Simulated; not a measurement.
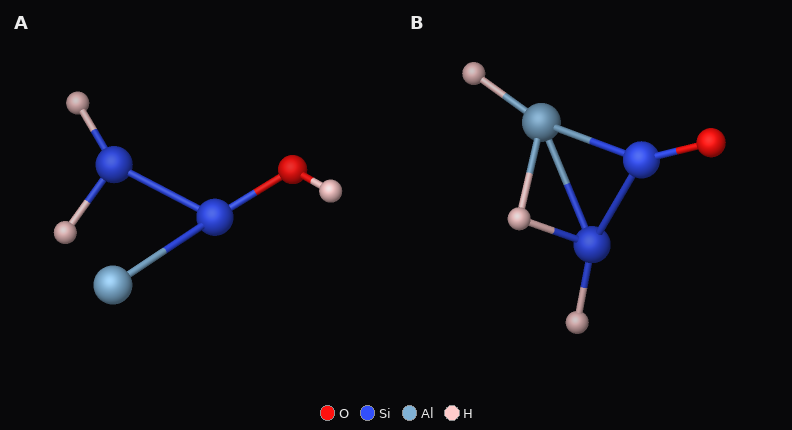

2 stationary structures of one formula. Geometries: PBE0-D4/def2-TZVP. Electronic energies: RHF-CCSD(T) (frozen core)/def2-TZVPP, without zero-point energy. No frequency run is at hand to confirm each as a minimum. Each is one conformer, not always the lowest.

Which is lowest in energy, and by how much?

Answer. A is lowest (C1); B lies 10.7 kJ/mol above it (C1).

Give E(B) − E(A) in kJ/mol at these levels too: PBE0-D4/def2-TZVP; ωB97M-V/def2-TZVPP; B3LYP-D4/def2-TZVPP; RHF-CCSD(T) (frozen core)/def2-TZVPP; PBE-D4/def2-TZVPP; PBE0-D4/def2-TZVPP; r2SCAN-D4/def2-TZVPP.

```csv
level,E(B) − E(A) (kJ/mol)
PBE0-D4/def2-TZVP,+7.9
ωB97M-V/def2-TZVPP,+19.0
B3LYP-D4/def2-TZVPP,+17.6
RHF-CCSD(T) (frozen core)/def2-TZVPP,+10.7
PBE-D4/def2-TZVPP,+3.1
PBE0-D4/def2-TZVPP,+11.9
r2SCAN-D4/def2-TZVPP,−13.0
```

Run times: 14 timed runs behind this (inputs of 7 atoms) took 2.6 to 57 s of wall time each (median 6 s), on 2 threads of Arm Neoverse V2. The hosts were shared, so the times are rough. The program was a development build.
